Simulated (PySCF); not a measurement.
## C₃H₁₀BN: spin–spin coupling calculation

System: C₃H₁₀BN, SMILES [NH3+][BH2-]C1CC1.
Method: mPW1PW91/3-21G indirect spin-spin coupling, non-relativistic, gas phase (PySCF 2.14.0).

The geometry comes from this level: GFN2-xTB. Figures and captions count atoms from 1; the log counts them from 0 in places.

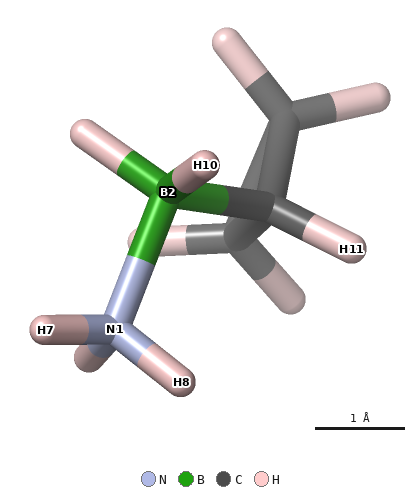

**Figure 1.** The input geometry (stick view, seen at a tilt; atoms are numbered from 1 in the order of the input). Bond lengths as drawn: B–C 1.61 Å, B–H 1.19 Å, B–N 1.66 Å, C–C 1.50 to 1.51 Å, C–H 1.08 to 1.09 Å and H–N 1.01 Å.

Input
```
{"job": {"kind": "j", "xc": "mPW1PW91", "basis": "3-21G"}, "charge": 0, "multiplicity": 1}
N      1.764573    -0.536673    -0.719044
B      0.902679    -0.363887     0.693737
C     -0.283768     0.641634     0.288478
C     -1.363323     0.200909    -0.667712
C     -1.693272     0.451411     0.769479
H      1.108401    -0.842227    -1.430006
H      2.508918    -1.214305    -0.602124
H      2.146037     0.367546    -0.972265
H      0.529901    -1.460665     0.968426
H      1.672956     0.090258     1.481114
H     -0.005052     1.688054     0.172867
H     -1.738462     0.896586    -1.407280
H     -1.364353    -0.826509    -1.007757
H     -1.900032    -0.403487     1.395360
H     -2.289617     1.319345     1.014817
```

The first line tells a small driver script what to run in PySCF; the rest is the geometry in Å.

Machine: 1 CPU thread, shared host.

Command:
```bash
OMP_NUM_THREADS=1 python <driver script> task.json out
```

Log
```
coarse grid: 11608 points
cycle   1  E = -198.7229572608  dE =  4.148e-01  |g| = 4.027e-01  |ddm| = 3.328e+00
cycle   2  E = -198.7401949247  dE = -1.724e-02  |g| = 3.506e-01  |ddm| = 1.097e+00
cycle   3  E = -198.7754830115  dE = -3.529e-02  |g| = 5.037e-02  |ddm| = 5.413e-01
cycle   4  E = -198.7760750795  dE = -5.921e-04  |g| = 1.583e-02  |ddm| = 7.724e-02
cycle   5  E = -198.7761405295  dE = -6.545e-05  |g| = 2.990e-03  |ddm| = 1.900e-02
cycle   6  E = -198.7761426255  dE = -2.096e-06  |g| = 1.119e-03  |ddm| = 4.631e-03
final grid: 109544 points
cycle   7  E = -198.7807975894  dE = -2.267e-05  |g| = 5.916e-03  |ddm| = 1.731e-02
cycle   8  E = -198.7807970922  dE =  4.972e-07  |g| = 6.242e-03  |ddm| = 1.417e-02
cycle   9  E = -198.7808066988  dE = -9.607e-06  |g| = 3.298e-04  |ddm| = 7.350e-03
cycle  10  E = -198.7808067256  dE = -2.670e-08  |g| = 9.981e-05  |ddm| = 3.624e-04
cycle  11  E = -198.7808067275  dE = -1.941e-09  |g| = 3.265e-05  |ddm| = 1.171e-04
cycle  12  E = -198.7808067278  dE = -2.770e-10  |g| = 4.207e-06  |ddm| = 4.295e-05
```

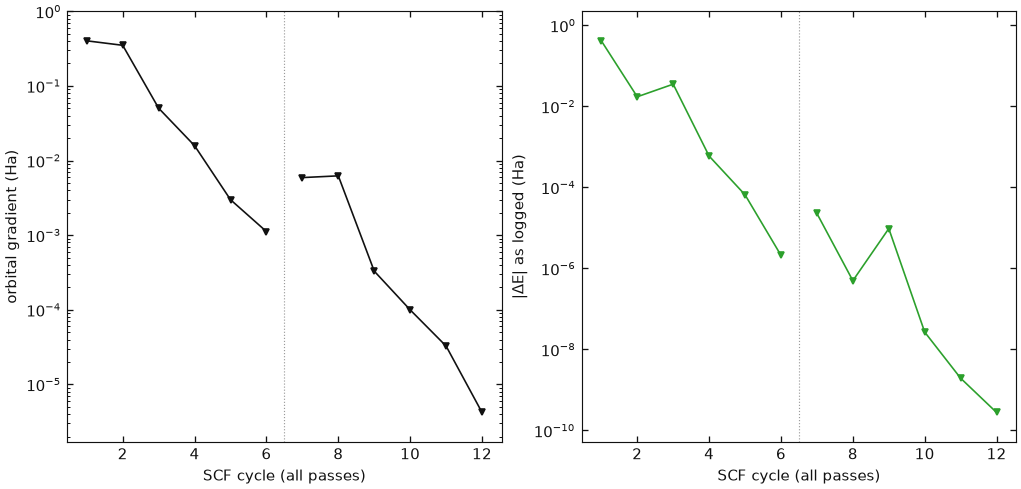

**Figure 2.** Convergence of the self-consistent field: orbital gradient and size of the energy change against the SCF cycle. The dotted line marks the change from a coarse to the final integration grid. The first 6 cycles use a coarse grid, the final grid takes over at cycle 7, and the field converges after 12 cycles in all.

```
converged SCF energy = -198.7808067278

Indirect spin-spin couplings (Hz)
  i      j    bonds     total        FC       PSO       DSO        SD
  0 N    1 B    1     -2.857    -2.393    -0.119    -0.072    -0.273
  0 N    2 C    2     -0.802    -0.873     0.060    -0.017     0.029
  0 N    3 C    3     -1.290    -1.312     0.027    -0.004    -0.001
  0 N    4 C    3     -2.277    -2.345     0.038     0.023     0.007
  0 N    5 H    1    -53.303   -51.478    -1.719    -0.311     0.205
  0 N    6 H    1    -52.525   -50.604    -1.833    -0.289     0.201
  0 N    7 H    1    -52.900   -50.995    -1.805    -0.303     0.203
  0 N    8 H    2     -0.979    -0.947    -0.037     0.010    -0.006
  0 N    9 H    2     -1.437    -1.403    -0.044     0.018    -0.008
  0 N   10 H    3     -0.063    -0.071    -0.023     0.019     0.012
  0 N   12 H    4      0.257     0.276     0.013    -0.036     0.005
  0 N   13 H    4      0.294     0.244    -0.028     0.074     0.004
  0 N   14 H    4     -0.615    -0.683    -0.051     0.119     0.001
  1 B    2 C    1     48.678    48.533    -0.414     0.254     0.305
  1 B    3 C    2     -2.024    -1.938    -0.067    -0.015    -0.004
  1 B    4 C    2     -0.333    -0.251    -0.057    -0.018    -0.008
  1 B    5 H    2     -2.101    -1.999     0.076    -0.245     0.066
  1 B    6 H    2     -1.923    -1.711     0.078    -0.363     0.072
  1 B    7 H    2     -2.149    -1.995     0.077    -0.296     0.066
  1 B    8 H    1     75.073    74.575    -0.603     1.003     0.098
  1 B    9 H    1     74.435    73.932    -0.562     0.964     0.102
  1 B   10 H    2     -2.287    -2.101    -0.022    -0.215     0.050
  1 B   11 H    3      1.209     1.521     0.173    -0.485    -0.000
  1 B   12 H    3      3.012     3.040    -0.080     0.069    -0.017
  1 B   13 H    3      3.148     3.105    -0.039     0.081     0.001
  1 B   14 H    3      2.110     2.388     0.185    -0.468     0.005
  2 C    3 C    1     10.055    10.237    -0.395     0.213         -
  2 C    4 C    1     14.011    14.360    -0.559     0.210         -
  2 C    5 H    3      1.205     1.101    -0.074     0.178         -
  2 C    6 H    3      5.021     5.306     0.130    -0.415         -
  2 C    7 H    3      0.857     0.762    -0.035     0.130         -
  2 C    8 H    2     -4.813    -4.805    -0.039     0.030         -
  2 C    9 H    2     -3.097    -3.121    -0.017     0.041         -
  2 C   10 H    1    106.549   104.342     1.121     1.086         -
  2 C   11 H    2     -2.510    -2.382     0.168    -0.296         -
  2 C   12 H    2     -1.002    -0.999     0.256    -0.259         -
  2 C   13 H    2     -2.045    -1.970     0.192    -0.267         -
  2 C   14 H    2     -3.187    -2.989     0.107    -0.305         -
  3 C    4 C    1     13.899    14.131    -0.425     0.193         -
  3 C    5 H    4      0.158    -0.071    -0.129     0.358         -
  3 C    7 H    4     -0.188    -0.112     0.011    -0.088         -
  3 C    8 H    3      1.289     1.255     0.036    -0.002         -
  3 C    9 H    3      4.393     4.616     0.112    -0.335         -
  3 C   10 H    2     -2.315    -2.253     0.158    -0.221         -
  3 C   11 H    1    114.863   112.897     1.070     0.896         -
  3 C   12 H    1    113.590   111.556     1.098     0.935         -
  3 C   13 H    2     -3.088    -2.958     0.192    -0.323         -
  3 C   14 H    2     -3.063    -2.916     0.192    -0.339         -
  4 C    5 H    4     -0.173    -0.113     0.101    -0.162         -
  4 C    6 H    4      0.510     0.731     0.118    -0.338         -
  4 C    7 H    4     -0.350    -0.166     0.092    -0.275         -
  4 C    8 H    3      2.598     2.555     0.002     0.041         -
  4 C    9 H    3     -0.044     0.075     0.059    -0.178         -
  4 C   10 H    2     -3.556    -3.453     0.129    -0.231         -
  4 C   11 H    2     -3.186    -3.054     0.204    -0.336         -
  4 C   12 H    2     -3.198    -3.097     0.206    -0.306         -
  4 C   13 H    1    119.127   117.363     0.883     0.881         -
  4 C   14 H    1    117.065   115.232     0.967     0.867         -
  5 H    6 H    2    -11.513    -8.721     1.823    -4.615         -
  5 H    7 H    2    -12.093    -9.440     1.701    -4.355         -
  5 H    8 H    3      1.054     1.266     0.013    -0.225         -
  5 H    9 H    3      5.267     6.945     0.869    -2.546         -
  5 H   10 H    4     -0.578    -0.125     0.197    -0.650         -
  5 H   11 H    5      0.196     0.054    -0.098     0.240         -
  5 H   12 H    5      1.423    -0.006    -0.882     2.311         -
  5 H   13 H    5     -0.197     0.052     0.261    -0.511         -
  5 H   14 H    5     -0.578    -0.004     0.535    -1.109         -
  6 H    7 H    2    -11.677    -8.904     1.883    -4.657         -
  6 H    8 H    3      1.285     1.524     0.007    -0.246         -
  6 H    9 H    3      0.490     0.892     0.125    -0.527         -
  6 H   10 H    4     -1.454    -0.348     0.620    -1.726         -
  6 H   11 H    5     -0.896    -0.007     0.505    -1.394         -
  6 H   12 H    5     -0.567    -0.011     0.240    -0.797         -
  6 H   13 H    5     -0.626    -0.076     0.383    -0.932         -
  6 H   14 H    5     -0.486     0.315     0.568    -1.369         -
  7 H    8 H    3      5.411     7.116     0.856    -2.561         -
  7 H    9 H    3      1.575     1.732     0.020    -0.177         -
  7 H   10 H    4      0.556    -0.048    -0.430     1.033         -
  7 H   11 H    5     -0.231     0.024     0.088    -0.343         -
  7 H   12 H    5     -0.494     0.076     0.234    -0.804         -
  7 H   13 H    5     -0.687     0.008     0.509    -1.204         -
  7 H   14 H    5     -0.564    -0.032     0.433    -0.964         -
  8 H    9 H    2     -8.140    -7.374     0.341    -1.107         -
  8 H   10 H    3      4.120     5.419     0.734    -2.034         -
  8 H   11 H    4     -1.169    -0.312     0.611    -1.468         -
  8 H   12 H    4      0.275    -0.205    -0.418     0.898         -
  8 H   13 H    4      0.347    -0.299    -0.531     1.178         -
  8 H   14 H    4     -1.005    -0.209     0.555    -1.350         -
  9 H   10 H    3      3.482     3.525    -0.014    -0.029         -
  9 H   11 H    4     -0.458     0.357     0.596    -1.411         -
  9 H   12 H    4     -1.132    -0.382     0.463    -1.213         -
  9 H   13 H    4     -0.449    -0.142     0.159    -0.466         -
  9 H   14 H    4     -0.730    -0.142     0.376    -0.964         -
 10 H   11 H    3      6.402     6.524    -0.001    -0.121         -
 10 H   12 H    3      3.155     4.780     1.055    -2.680         -
 10 H   13 H    3      2.962     4.624     1.042    -2.703         -
 10 H   14 H    3      7.191     7.330    -0.011    -0.128         -
 11 H   12 H    2     -8.026    -6.604     1.249    -2.671         -
 11 H   13 H    3      1.646     3.346     1.028    -2.728         -
 11 H   14 H    3      6.008     6.318     0.104    -0.414         -
 12 H   13 H    3      5.958     6.176     0.033    -0.250         -
 12 H   14 H    3      1.568     3.253     1.009    -2.693         -
 13 H   14 H    2     -8.787    -7.235     1.257    -2.809         -
```

Key numbers

- outcome: converged
- total energy: −198.780807 hartree
- HOMO: −6.89 eV
- LUMO: 1.97 eV
- dipole moment: 5.37 D
- wall time: 4.7 s
- peak memory: 0.44 GiB

Notes

Settings chosen away from the usual ones: mPW1PW91/3-21G.

Hardware used: one thread of Arm Neoverse V2. The machine was shared with other jobs.
